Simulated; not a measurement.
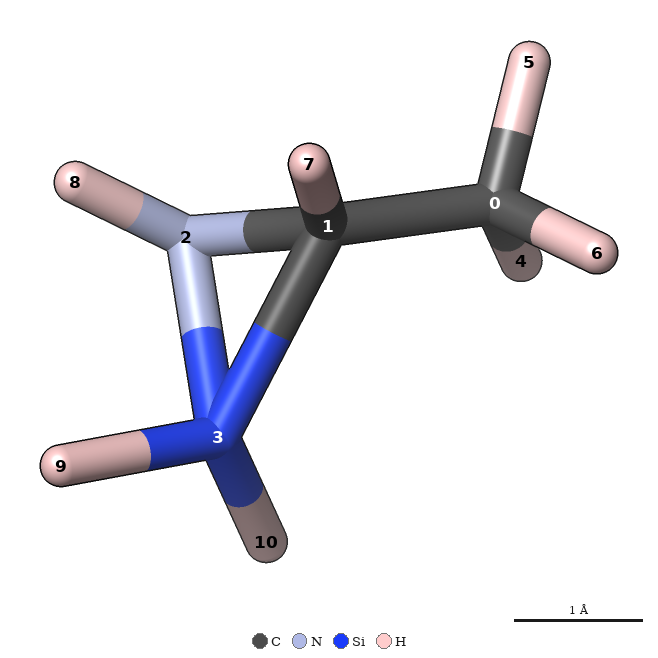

Starting geometry of the run. Atoms are numbered from 0, in the order of the input.

Input:

```yaml
crystal:
  periodic: [false, false, false]
  atoms:
    - {symbol: C, position_ang: [-0.771300, 1.197600, -0.227100]}
    - {symbol: C, position_ang: [0.127700, 0.301200, 0.411200]}
    - {symbol: N, position_ang: [-0.300900, -1.060000, 0.646000]}
    - {symbol: Si, position_ang: [0.980600, -1.040800, -0.571200]}
    - {symbol: H, position_ang: [-1.493400, 0.746200, -0.967900]}
    - {symbol: H, position_ang: [-1.440100, 1.744800, 0.520600]}
    - {symbol: H, position_ang: [-0.249000, 2.031500, -0.769000]}
    - {symbol: H, position_ang: [0.798600, 0.804700, 1.141500]}
    - {symbol: H, position_ang: [0.154900, -1.415400, 1.553100]}
    - {symbol: H, position_ang: [2.043800, -1.800600, 0.037600]}
    - {symbol: H, position_ang: [0.214500, -1.566200, -1.754200]}
basis:
  gaussian: {orbitals: def2-SVP}
hamiltonian: {xc: pbe, dispersion: d4}
relax: {f_tol: 0.03, max_steps: 200}
```

Command:

```sh
dft run in.yaml --threads 2 --pin off --events-out ev --progress --plain --max-ram 4352MiB
```

What the program printed (its end):

```
mean field -11540.51382058 eV, -424.1060604650 hartree, gradient 3.2e-5 eV, S^2 0.000000; 1 other end points of the search recorded, 0 dependent functions left out
the calculation of the forces begins
reference -11540.51385489 eV, -424.1060617261 hartree; 20, 20 occupied and 75, 75 virtual orbitals, 1090 factors
Total energy: -11540.71832123 eV, -424.1135757255 hartree
Atom 0 at    -0.804937     1.277973    -0.217116 Å, force    -0.008169    -0.002849     0.000061 eV/Å
Atom 1 at     0.198077     0.291378     0.345423 Å, force     0.005986    -0.002668     0.011108 eV/Å
Atom 2 at    -0.345703    -1.040318     0.743131 Å, force    -0.005592    -0.001137    -0.021180 eV/Å
Atom 3 at     0.869616    -1.222213    -0.524403 Å, force     0.000209    -0.003314     0.001208 eV/Å
Atom 4 at    -1.465716     0.796159    -0.964926 Å, force    -0.002762     0.002415    -0.001910 eV/Å
Atom 5 at    -1.456678     1.682955     0.588343 Å, force    -0.001255     0.000586     0.001097 eV/Å
Atom 6 at    -0.293019     2.133371    -0.703800 Å, force     0.002970    -0.002037    -0.000622 eV/Å
Atom 7 at     0.914818     0.754729     1.058852 Å, force     0.005478     0.003107     0.000315 eV/Å
Atom 8 at    -0.188989    -1.325050     1.716207 Å, force     0.002855     0.004821     0.011102 eV/Å
Atom 9 at     2.261307    -1.665431    -0.183073 Å, force    -0.000198     0.000489    -0.000205 eV/Å
Atom 10 at     0.376625    -1.740553    -1.838037 Å, force     0.000480     0.000588    -0.000972 eV/Å
Dipole moment:     0.198856     0.033778     0.115756 e Å
```

Timing: the run behind this (11 atoms in its input) needed 18 s of wall time on 2 threads of Arm Neoverse V1. The host was shared, and the program was a development build.
